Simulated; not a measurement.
**Y2NS2 MXene bilayer (AA) in a perpendicular field**

Wanted: the out-of-plane response of the Y2NS2 MXene bilayer (AA). A positive field points along +c.

Program: an electronic-structure code. Level of theory: plane-wave DFT, PBE-D3(BJ), built-in PAW. Results are calculated unless marked as measured.

### 1. The starting structure

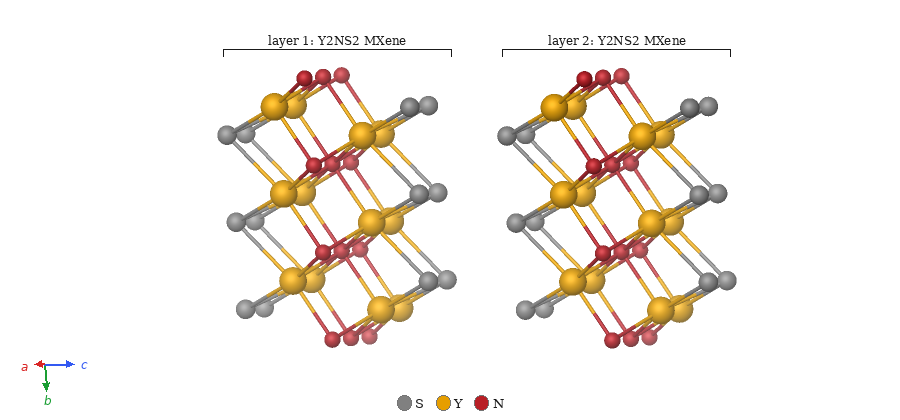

Start, viewed from the side, with the c axis across the page; sulfur grey, yttrium orange, nitrogen red. 2×3×1 cells are drawn. Some periodic images of atoms are drawn too.

The cell holds 10 atoms: 4 S, 4 Y and 2 N. Its edges and angles: a = 3.406 Å, b = 3.406 Å, c = 63.222 Å, α = 90.0°, β = 90.0°, γ = 120.0°. Regions: layer 1: Y2NS2 MXene, 5 atoms (2 S, 2 Y and 1 N); layer 2: Y2NS2 MXene, 5 atoms (2 S, 2 Y and 1 N). Vacuum lies along c.

Structure file:

```xyz
10
Lattice="3.4063 0.0000 0.0000 -1.7031 2.9499 0.0000 0.0000 0.0000 63.2221" Properties=species:S:1:pos:R:3
S     0.0000    1.9666   23.5500
Y     1.7031    0.9833   25.4865
N     0.0000    0.0000   26.8305
Y     0.0000    1.9666   28.1745
S     1.7031    0.9833   30.1111
S     0.0000    1.9666   33.1111
Y     1.7031    0.9833   35.0476
N     0.0000    0.0000   36.3916
Y     0.0000    1.9666   37.7356
S     1.7031    0.9833   39.6721
```

### 2. Relaxing the slab

l

The starting cell is a guess, so the in-plane lattice and the atoms are relaxed first, with the slab cut off from its images along the normal.

Contents of input.yaml:

```yaml
crystal:
  lattice:
    - [3.40626, 0.0, 0.0]
    - [-1.70313, 2.9499076919, 0.0]
    - [0.0, 0.0, 63.2221108536]
  atoms:
    - { symbol: S, position: [0.3333333333, 0.6666666667, 0.3724962625] }
    - { symbol: "Y", position: [0.6666666667, 0.3333333333, 0.4031265], spin: 1.0 }
    - { symbol: "N", position: [0.0, 0.0, 0.424385193] }
    - { symbol: "Y", position: [0.3333333333, 0.6666666667, 0.445643886], spin: 1.0 }
    - { symbol: S, position: [0.6666666667, 0.3333333333, 0.4762741234] }
    - { symbol: S, position: [0.3333333333, 0.6666666667, 0.5237258766] }
    - { symbol: "Y", position: [0.6666666667, 0.3333333333, 0.554356114], spin: -1.0 }
    - { symbol: "N", position: [0.0, 0.0, 0.575614807] }
    - { symbol: "Y", position: [0.3333333333, 0.6666666667, 0.5968735], spin: -1.0 }
    - { symbol: S, position: [0.6666666667, 0.3333333333, 0.6275037375] }
  periodic: [true, true, false]
magnetization:
  spin_polarized: true
kpoints:
  mp_grid: { grid: [12, 12, 1] }
hamiltonian:
  xc: pbe
  dispersion: d3bj
scf:
  occupations: { method: fermi_dirac, width: 0.05 }
  convergence: { dr2_threshold: 1.0e-09 }
relax:
  f_tol: 0.004
  max_steps: 90
  cell: {}
output:
  write_potential: true
  write_density: true
  volumetric_format: npy
```

Command:

```bash
dft run input.yaml --threads 4 --pin off --max-ram 12288MiB --backend cpu --events-out ev --progress --plain --runs-dir out
```

Numbers of over 12 decimals in the logs are rounded to 6 here.

The program printed:

```text
Warning: relax.cell: scf.convergence.dr2_threshold = 1e-9 eV is looser than the 1.46549203972e-10 eV advised for a relaxation that steers and ends on the stress (1e-10 eV for each atom of the cell: 10, times the square of relax.cell.stress_2d_tol = 0.05 N/m over 26.1 Å (the atoms' height at the walk's start and 5 Å past either face), 1.914e-2 GPa, over a crystal's default 0.05). What an SCF threshold leaves in a stress goes as its square root, and in the free energy as the threshold itself, and one threshold admits the most on a small cell: [figures from the program's tests cut] Set scf.convergence.dr2_threshold to 1.46549203972e-10 eV or tighter. [rest of the remark cut]
Engine: dft, x86_64-unknown-linux-gnu
Pseudopotentials: kind: paw
Pseudopotential: S, paw, valence charge 6, recommended cutoff 420 eV (normal), S.paw
Pseudopotential: Y, paw, valence charge 11, recommended cutoff 420 eV (normal), Y.paw
Pseudopotential: N, paw, valence charge 5, recommended cutoff 420 eV (normal), N.paw
Functional definition: PBE
  parameter kappa = 0.804
  parameter beta = 0.066725
  exchange = pbe_x(kappa = kappa, mu = beta*pi^2/3)
  correlation = pbe_c(beta = beta)
Crystal: 10 atoms, lattice volume = 635.265 Å³
Basis set: ecut = 420 eV, 12439 PW (Γ), exchange–correlation on 48×48×864 points (8 copies of the dense FFT grid, shifted against one another)
Bands: 51, of which v1, the nominal top of the filled ones, is band 39 counted from 1 (38 counted from 0)
Symmetry: 6 space group operations
Space group: P3m1 (ITA 156), of the structure as read, at distance tolerance 8.6e-5 Å
Magnetic group: BNS 164.87 (UNI 1317), of the structure as read, at distance tolerance 8.6e-5 Å
k-points: 19 of 144 (time reversal used)
Non-local potential: S, projectors of the file, l = 0: 2, l = 1: 2, l = 2: 2
Non-local potential: Y, projectors of the file, l = 0: 3, l = 1: 2, l = 2: 2, l = 3: 1
Non-local potential: N, projectors of the file, l = 0: 2, l = 1: 2, l = 2: 1
PAW form: soft (Blöchl's): semilocal exchange-correlation on the pseudo side does not see the compensation charge
PAW one-centre angular grid: S, 110 points (default); XC on 64 Gauss nodes
PAW one-centre angular grid: Y, 590 points (default); XC on 64 Gauss nodes
PAW one-centre angular grid: N, 110 points (default); XC on 64 Gauss nodes
Initial density: superposition of atomic densities (neutral atoms: chi_scale 0, normalization atom)
Starting moments: Σ|m| = 4 μB on 4 of 10 sites
Starting magnetic order: antiferromagnet; an inversion exchanges its spin sublattices: spin-degenerate at every k-point
Initial wavefunctions: pseudopotential atomic-orbital guess
Functional: x = pbe(κ = 0.804, μ = 0.219515), c = pbe(β = 0.066725)
SCF iter   1: F=—  HF=-19791.427466 eV  |F-HF|=—  |Δ(HF+E_count)|=         —  Δρ=2.66e-2 (↑2.66e-2 ↓2.66e-2)  dr2=2.92e1  dr2_m=2.95e-1  M=-0.000 μB ∫|m|=1.191 μB  β_m=0.30  ethr=3.10e-3  ⟨swp⟩=12.2  Hψ=12626  notcnv=0  defer=79
Mixer restart at iter 1: flushing history
preconditioner: auto → LDOS  [metal: Δε(μ)=0.027 eV  Ē_g=8.820 eV  σ=0.050 eV  W_gap=0.14  n_scr=38 (ndim 8)  ℏωp=10.0 eV  f_vac=0.685  D(μ)=6.53/eV (n_scr^D=26)]
spin=Collinear: LDOS preconditioning applied to the charge; magnetization (m = ρ↑ − ρ↓) channel mixes plain (no charge-response kernel on spin).
SCF iter   2: F=—  HF=-19785.818927 eV  |F-HF|=—  |Δ(HF+E_count)|=    5.61e0  Δρ=9.55e-3 (↑9.55e-3 ↓9.55e-3)  dr2=2.63e0  dr2_m=1.75e-1  M=0.000 μB ∫|m|=0.939 μB  β_m=0.36  ethr=3.10e-3  ⟨swp⟩=4.9  Hψ=4527  notcnv=0  defer=124
SCF iter   3: F=—  HF=-19785.659768 eV  |F-HF|=—  |Δ(HF+E_count)|=   1.59e-1  Δρ=5.67e-3 (↑5.67e-3 ↓5.65e-3)  dr2=3.82e-1  dr2_m=6.37e-2  M=0.000 μB ∫|m|=0.702 μB  β_m=0.58  ethr=3.10e-3  ⟨swp⟩=2.9  Hψ=3627  notcnv=0  defer=156
SCF iter   4: F=—  HF=-19785.874962 eV  |F-HF|=—  |Δ(HF+E_count)|=   2.15e-1  Δρ=1.53e-3 (↑1.53e-3 ↓1.53e-3)  dr2=3.38e-2  dr2_m=5.57e-3  M=-0.000 μB ∫|m|=0.351 μB  β_m=0.69  ethr=4.89e-4  ⟨swp⟩=3.4  Hψ=4349  notcnv=0  defer=156
SCF iter   5: F=—  HF=-19785.898739 eV  |F-HF|=—  |Δ(HF+E_count)|=         —  Δρ=5.09e-4 (↑4.78e-4 ↓5.09e-4)  dr2=5.99e-3  dr2_m=1.01e-3  M=0.000 μB ∫|m|=0.140 μB  β_m=0.69  ethr=4.33e-5  ⟨swp⟩=3.5  Hψ=4334  notcnv=0  defer=157
SCF iter   6: F=—  HF=-19785.900322 eV  |F-HF|=—  |Δ(HF+E_count)|=   1.58e-3  Δρ=2.58e-4 (↑2.58e-4 ↓2.38e-4)  dr2=2.78e-4  dr2_m=3.10e-4  M=0.000 μB ∫|m|=0.077 μB  β_m=0.85  ethr=7.67e-6  ⟨swp⟩=3.2  Hψ=3729  notcnv=0  defer=158
SCF iter   7: F=—  HF=-19785.900963 eV  |F-HF|=—  |Δ(HF+E_count)|=   6.41e-4  Δρ=1.24e-4 (↑7.79e-5 ↓1.24e-4)  dr2=6.64e-5  dr2_m=5.18e-5  M=0.000 μB ∫|m|=0.035 μB  β_m=0.92  ethr=3.56e-7  ⟨swp⟩=3.2  Hψ=4346  notcnv=0  defer=158
SCF iter   8: F=—  HF=-19785.901082 eV  |F-HF|=—  |Δ(HF+E_count)|=   1.19e-4  Δρ=7.36e-5 (↑7.36e-5 ↓4.15e-5)  dr2=9.87e-5  dr2_m=2.64e-6  M=0.000 μB ∫|m|=0.010 μB  β_m=0.73  ethr=8.52e-8  ⟨swp⟩=3.5  Hψ=4411  notcnv=0  defer=158
SCF iter   9: F=—  HF=-19785.901069 eV  |F-HF|=—  |Δ(HF+E_count)|=   1.25e-5  Δρ=2.07e-5 (↑1.22e-5 ↓2.07e-5)  dr2=3.76e-6  dr2_m=7.74e-7  M=0.000 μB ∫|m|=0.007 μB  β_m=0.81  ethr=8.52e-8  ⟨swp⟩=2.8  Hψ=3124  notcnv=0  defer=158
SCF iter  10: F=—  HF=-19785.901072 eV  |F-HF|=—  |Δ(HF+E_count)|=   2.87e-6  Δρ=7.05e-6 (↑7.05e-6 ↓6.57e-6)  dr2=1.41e-6  dr2_m=1.53e-7  M=0.000 μB ∫|m|=0.004 μB  β_m=0.73  ethr=4.82e-9  ⟨swp⟩=3.5  Hψ=4447  notcnv=0  defer=158
SCF iter  11: F=—  HF=-19785.901073 eV  |F-HF|=—  |Δ(HF+E_count)|=   3.36e-7  Δρ=4.17e-6 (↑4.17e-6 ↓4.00e-6)  dr2=8.90e-8  dr2_m=8.95e-8  M=0.000 μB ∫|m|=0.003 μB  β_m=0.86  ethr=1.81e-9  ⟨swp⟩=3.2  Hψ=3898  notcnv=0  defer=158
SCF iter  12: F=—  HF=-19785.901073 eV  |F-HF|=—  |Δ(HF+E_count)|=   2.33e-7  Δρ=2.87e-6 (↑2.79e-6 ↓2.87e-6)  dr2=1.95e-8  dr2_m=4.50e-8  M=0.000 μB ∫|m|=0.002 μB  β_m=0.93  ethr=1.14e-10  ⟨swp⟩=3.3  Hψ=4432  notcnv=0  defer=158
SCF iter  13: F=—  HF=-19785.901073 eV  |F-HF|=—  |Δ(HF+E_count)|=   1.19e-7  Δρ=2.09e-6 (↑2.09e-6 ↓2.04e-6)  dr2=2.64e-8  dr2_m=1.97e-8  M=0.000 μB ∫|m|=0.002 μB  β_m=0.97  ethr=2.50e-11  ⟨swp⟩=3.4  Hψ=4712  notcnv=0  defer=158
SCF iter  14: F=—  HF=-19785.901073 eV  |F-HF|=—  |Δ(HF+E_count)|=   7.07e-8  Δρ=9.81e-7 (↑9.62e-7 ↓9.81e-7)  dr2=2.40e-8  dr2_m=2.14e-9  M=0.000 μB ∫|m|=0.001 μB  β_m=0.87  ethr=2.50e-11  ⟨swp⟩=3.6  Hψ=4465  notcnv=0  defer=158
SCF iter  15: F=—  HF=-19785.901073 eV  |F-HF|=—  |Δ(HF+E_count)|=   8.49e-9  Δρ=3.29e-7 (↑3.13e-7 ↓3.29e-7)  dr2=1.77e-9  dr2_m=2.80e-10  M=0.000 μB ∫|m|=0.000 μB  β_m=0.75  ethr=2.50e-11  ⟨swp⟩=2.7  Hψ=3324  notcnv=0  defer=158
[...]
relax step  13: F+E_penalty+E_count = -19787.21056655 eV  Δ(F+E_penalty+E_count) = +6.247e-5 eV  max|allowed force component| = 7.117e-4 eV/Å  Δτ_max = 0.0059 Å  P = +0.004 N/m  Ω = 741.045 Å³  energy of the carried Pulay correction = -7.550e-4 eV  fix = [c, alpha, beta]  reactions: c +0.000 N/m  (8 SCF iters, accepted)
iter 1 solved again at ethr=2.43e-7 eV; its pass at ethr=3.10e-3 eV (dr2=1.90e-4 eV) is discarded
SCF iter   1: F=—  HF=-19787.210953 eV  |F-HF|=—  |Δ(HF+E_count)|=         —  Δρ=4.58e-6 (↑4.58e-6 ↓4.57e-6)  dr2=1.12e-7  dr2_m=6.12e-12  M=-0.000 μB ∫|m|=0.000 μB  β_m=0.65  ethr=2.43e-7  ⟨swp⟩=7.0  Hψ=21328  notcnv=0
eigensolver tolerance schedule: the retry pair's looser diagonalisation over-reported the residual by 1697.73 of it (diagonalisation noise at 0.15 of the residual, at the tolerance the schedule requests for it); recorded, not acted on — ethr = c·dr2/N_el stays at c = 1.0e-1
preconditioner: auto → LDOS  [metal: Δε(μ)=0.006 eV  Ē_g=14.016 eV  σ=0.050 eV  W_gap=0.03  n_scr=36 (ndim 8)  ℏωp=11.4 eV  f_vac=0.714  D(μ)=7.69/eV (n_scr^D=26)]
spin=Collinear: LDOS preconditioning applied to the charge; magnetization (m = ρ↑ − ρ↓) channel mixes plain (no charge-response kernel on spin).
SCF iter   2: F=—  HF=-19787.211305 eV  |F-HF|=—  |Δ(HF+E_count)|=   3.52e-4  Δρ=1.54e-6 (↑1.53e-6 ↓1.54e-6)  dr2=1.75e-8  dr2_m=3.26e-12  M=-0.000 μB ∫|m|=0.000 μB  β_m=0.55  ethr=1.43e-10  ⟨swp⟩=4.4  Hψ=5998  notcnv=0
SCF iter   3: F=—  HF=-19787.211309 eV  |F-HF|=—  |Δ(HF+E_count)|=   4.00e-6  Δρ=7.11e-7 (↑7.07e-7 ↓7.11e-7)  dr2=2.47e-9  dr2_m=1.88e-12  M=-0.000 μB ∫|m|=0.000 μB  β_m=0.72  ethr=2.25e-11  ⟨swp⟩=3.1  Hψ=3589  notcnv=0
SCF iter   4: F=-19787.211311 eV  HF=-19787.211311 eV  |F-HF|=3.73e-7  |Δ(HF+E_count)|=   1.72e-6  Δρ=2.23e-7 (↑2.19e-7 ↓2.23e-7)  dr2=5.44e-10  dr2_m=7.98e-13  M=-0.000 μB ∫|m|=0.000 μB  ethr=1.28e-12  ⟨swp⟩=16.5  Hψ=17216  notcnv=0
the starting moments were not kept: the SCF closed with an absolute magnetisation of 5.1e-6 μB, where they sum to 4 μB in size (4 sites). That is at most 0.1 of that sum. Measured as dr2_m measures the in/out step, that magnetisation stands 2.2e-12 eV from none, at or under the dr2_threshold of 1.0e-9 eV: it is no larger than a step whose dr2_m would equal this threshold.
SCF 14 converged in 4 iterations: F = -19787.211311 eV  dr2 = 5.44e-10
relax step  14: F+E_penalty+E_count = -19787.21131130 eV  Δ(F+E_penalty+E_count) = -7.447e-4 eV  max|allowed force component| = 7.287e-4 eV/Å  Δτ_max = 0.0000 Å  P = +0.008 N/m  Ω = 741.045 Å³  fix = [c, alpha, beta]  reactions: c +0.000 N/m  stress off target by 7.84e-3 N/m on what of the cell is left free  SCF on the basis re-selected at this cell (its energy is not comparable with the rows above)  (4 SCF iters)
basis re-selected at this cell: Δ(F+E_penalty+E_count) = -7.447e-4 eV, ΔP = +0.004 N/m vs the last step (what re-selecting the basis moved, of the pressure what is left beyond the Pulay correction that the steps carried, after the strain that the cell walked since its last selection, with what the two solves' SCF thresholds leave and, on support functions, any second-order correction that the steps lacked; it is no m [...]
WARN: The output density's exchange-correlation potential varies sharply where the density is thin. Do not read a vacuum level from v_tot or v_xc, or from such a field of the output density. On a cell that repeats whose density bears no net charge and no dipole along the vacuum's axis use v_es (v_loc + v_h of the components); under efield.dipole_correction with no amplitude use v_es + v_field, which holds any externa [...]
SCF converged after 4 iterations
Magnetization: -0.0000 μB (39.0000 up, 39.0000 down)
Absolute magnetization: 0.0000 μB (∫|ρ↑−ρ↓|, with the PAW one-centre terms)
Spin contamination: 0.0000 ħ² per cell (⟨S²⟩ above its minimum at these occupations)
Per-site moments (μB) at R_I (Å): [(2.0019702947963352e-7, 1.087580), (-8.257784527741053e-9, 1.050471), (-5.543346693051573e-8, 1.041434), (-1.861293522647643e-8, 1.041434), (-4.490338034159865e-7, 1.090347), (-1.1048443184365644e-6, 1.090347), (6.984011235534596e-8, 1.041434), (-1.1316388717699214e-6, 1.041434), (8.071053007071538e-8, 1.050471), (-9.102140311530373e-7, 1.087580)]
Free energy (F): -19787.211311 eV
Harris-Foulkes:  -19787.211311 eV  (|F-HF|=3.73e-7)
Internal energy: -19787.146836 eV  (E = F + TS)
E sigma→0 (E₀):  -19787.179074 eV
Entropy (-TS):   -0.064475 eV (-6.447 meV/atom)
Fermi energy:    -7.197157 eV
--- Per-component energies (eV) ---
  E_band       = -1564.784705
  E_kinetic    = 1909.803637
  E_local      = -488691.290136  (includes V_loc(G=0)·N_el)
  E_nonlocal   = 403.687517
  E_hartree    = 243193.491564
  E_xc         = -1206.816347
  E_vxc        = -1304.936671  (∫ρ·V_xc dr)
  E_paw        = -13955.585117  (= ΣΔE_a)
  E_vpaw       = -269.030060  (= ΣTr[D̂ρ^β])
  E_aug_tail   = 0.000195  (compensation charges beyond the density's cutoff)
  E_ewald      = 238562.358676
  E_disp       = -2.796825  (pairwise vdW)
  E_smearing   = -0.064475  (= −TS)
  E_closure    = -0.000000  (closes the sum)
  Σ components = -19787.211311   (vs F -19787.211311, Δ=0.00e0)
--- Forces (eV/Å), atoms counted from 1 ---
  atom   1  S      0.00000000    -0.00000000     0.00072867
  atom   2  Y     -0.00000000     0.00000000     0.00035715
  atom   3  N      0.00000000     0.00000000    -0.00024396
  atom   4  Y     -0.00000000    -0.00000000     0.00018369
  atom   5  S      0.00000000     0.00000000     0.00002203
  atom   6  S     -0.00000000    -0.00000000    -0.00002279
  atom   7  Y      0.00000000     0.00000000    -0.00018305
  atom   8  N      0.00000000    -0.00000000     0.00024373
  atom   9  Y      0.00000000    -0.00000000    -0.00035690
  atom  10  S      0.00000000     0.00000000    -0.00072867
  max |Σ_I F_I| component: 1.04e-7 eV/Å
--- 2D stress c σ (N/m, compression-positive) ---
        0.007843       0.000000       0.000000
        0.000000       0.007843       0.000000
        0.000000       0.000000       0.000000
  P = ½ c Tr σ = 0.0078 N/m
--- Band table (eV; the first three rows and the last of 38) ---
  k-point 0 ↑: bands = [... 35 lower, -6.7914, -6.7487, -6.7487, -6.6584, -6.6584, -3.6983, -3.6983, -3.6746, ... 8 higher]
  k-point 1 ↑: bands = [... 35 lower, -7.0758, -6.9888, -6.8592, -6.7612, -6.6959, -3.8798, -3.8486, -3.5386, ... 8 higher]
  k-point 2 ↑: bands = [... 35 lower, -7.4612, -7.0818, -6.9859, -6.9720, -6.8678, -4.3561, -4.2493, -3.1762, ... 8 higher]
  k-point 18 ↓: bands = [... 35 lower, -8.1285, -8.0065, -8.0065, -7.6238, -7.6238, -3.2594, -3.2594, -3.1659, ... 8 higher]
  the weakly bound empty levels are not read free of the cell's end (no_gap_told)
--- Relaxed structure (12 steps of the walk, 12 accepted, 2 SCFs on fresh bases) ---
  F+E_penalty+E_count = -19787.21131130 eV   max|allowed force component| = 7.287e-4 eV/Å   (the final SCF, on the basis selected at the relaxed cell)
  cell:  # Å, volume = 741.0452 Å³
    - [3.678939, 2.0182264489877057e-17, 0]
    - [-1.839469, 3.186054, 0]
    - [0, 0, 63.2221108536]
  atoms:
    - { symbol: S, position: [0.333333, 0.666667, 0.385212] }
    - { symbol: Y, position: [0.666667, 0.333333, 0.409919] }
    - { symbol: N, position: [-1.065357190329361e-17, 0, 0.432140] }
    - { symbol: Y, position: [0.333333, 0.666667, 0.453727] }
    - { symbol: S, position: [0.666667, 0.333333, 0.478612] }
    - { symbol: S, position: [0.333333, 0.666667, 0.521388] }
    - { symbol: Y, position: [0.666667, 0.333333, 0.546273] }
    - { symbol: N, position: [1.0653570513546364e-17, 0, 0.567860] }
    - { symbol: Y, position: [0.333333, 0.666667, 0.590081] }
    - { symbol: S, position: [0.666667, 0.333333, 0.614788] }
```

Run time: 6.5 min. Hardware: 4 threads of Intel Xeon 6975P-C (Granite Rapids), shared host; peak memory 2.1 GiB.

Step by step:

```
step  energy less that of the first step (eV)  largest force component (eV/Å)  volume (Å³)
   1                                   0.0000                          2.0930       635.27
   2                                  -0.9728                          1.0336       698.28
   3                                  -1.1198                          0.6267       742.94
   4                                  -1.2266                          0.0527       732.35
   5                                  -1.2587                          0.1178       729.82
   6                                  -1.2660                          0.1067       733.12
   7                                  -1.2681                          0.0477       736.18
   8                                  -1.2688                          0.0175       736.60
   9                                  -1.2691                          0.0134       735.78
  10                                  -1.2691                          0.0004       736.18
 11*                                  -1.3088                          0.0017       736.18
  12                                  -1.3096                          0.0128       739.86
  13                                  -1.3095                          0.0007       741.05
 14*                                  -1.3102                          0.0007       741.05
```

Relaxation steps marked * repeat the geometry before them on a plane-wave basis chosen anew for their cell, so energy and pressure can jump there.

The run keeps the 6 symmetry operations that it works with, so distortions that break them were not tested.

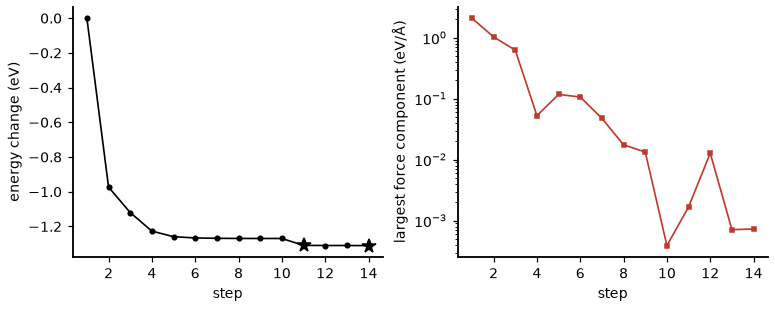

Energy and largest force along the relaxation. Stars mark steps on a basis chosen anew.

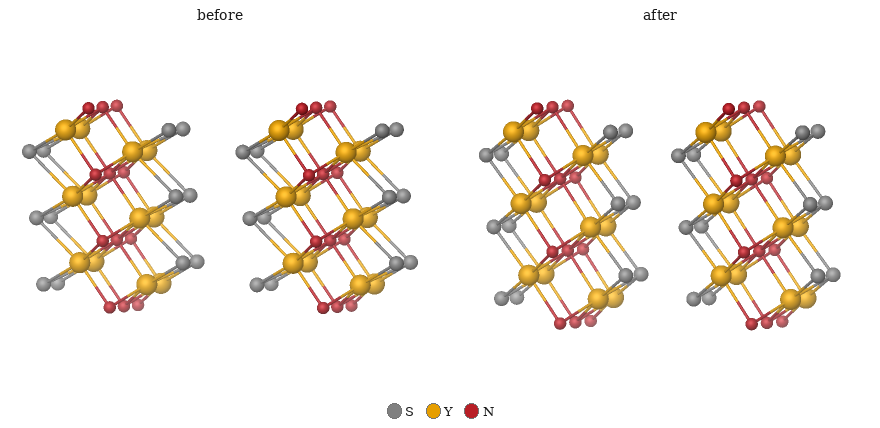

Before and after, at one scale.

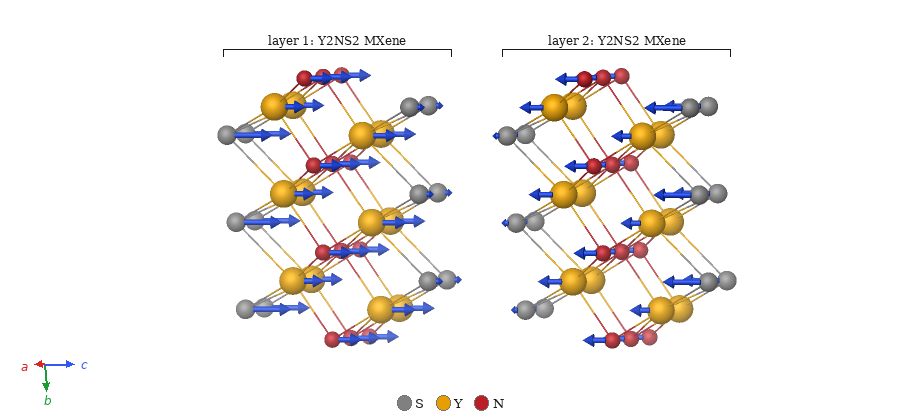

Displacements in the relaxation, exaggerated, measured against the changing cell; the longest in the cell stands for 0.80 Å. 2×3×1 cells are drawn. Some periodic images of atoms are drawn too.

```
cell as run  before  after  change
      a (Å)   3.406  3.679  +8.0 %
      b (Å)   3.406  3.679  +8.0 %
```

The atoms that moved most (Å, along periodic axes as changes of fractional coordinates times the final cell, across vacuum about the mean position):

```
atom     dx     dy      dz  length
  S1  0.000  0.000   0.804   0.804
 S10  0.000  0.000  -0.804   0.804
  Y7  0.000  0.000  -0.511   0.511
  Y4  0.000  0.000   0.511   0.511
  N3  0.000  0.000   0.490   0.490
  N8  0.000  0.000  -0.490   0.490
  Y9  0.000  0.000  -0.429   0.429
  Y2  0.000  0.000   0.429   0.429
```

The relaxed structure:

```cif
data_structure
_symmetry_space_group_name_H-M 'P 1'
_symmetry_Int_Tables_number 1
_cell_length_a 3.6789
_cell_length_b 3.6789
_cell_length_c 63.2221
_cell_angle_alpha 90.000
_cell_angle_beta 90.000
_cell_angle_gamma 120.000
_cell_volume 741.05
loop_
_atom_site_label
_atom_site_type_symbol
_atom_site_fract_x
_atom_site_fract_y
_atom_site_fract_z
_atom_site_occupancy
S1 S 0.33333 0.66667 0.38521 1
Y2 Y 0.66667 0.33333 0.40992 1
N3 N 0.00000 0.00000 0.43214 1
Y4 Y 0.33333 0.66667 0.45373 1
S5 S 0.66667 0.33333 0.47861 1
S6 S 0.33333 0.66667 0.52139 1
Y7 Y 0.66667 0.33333 0.54627 1
N8 N 0.00000 0.00000 0.56786 1
Y9 Y 0.33333 0.66667 0.59008 1
S10 S 0.66667 0.33333 0.61479 1
```

This step gave:

* energy at zero smearing: -19787.1791 eV

The lattice constant a goes from 3.406 to 3.679 Å.

[end of part 1 of 3]

[Logs are printed without paths, hosts, clocks, repeated set-up lines and the standing remarks that a program may print on its own settings, such as how far it seeks lower states.]

[Hosts, paths, dates, database ids (printed as entryN), source tags and the programs' standing remarks are cut or masked in the printed files.]

[Maps of the electrostatic potential energy from the program leave out the sawtooth potential of an applied field or a dipole correction, so their vacuum need not be flat; planar profiles and work functions include it.]
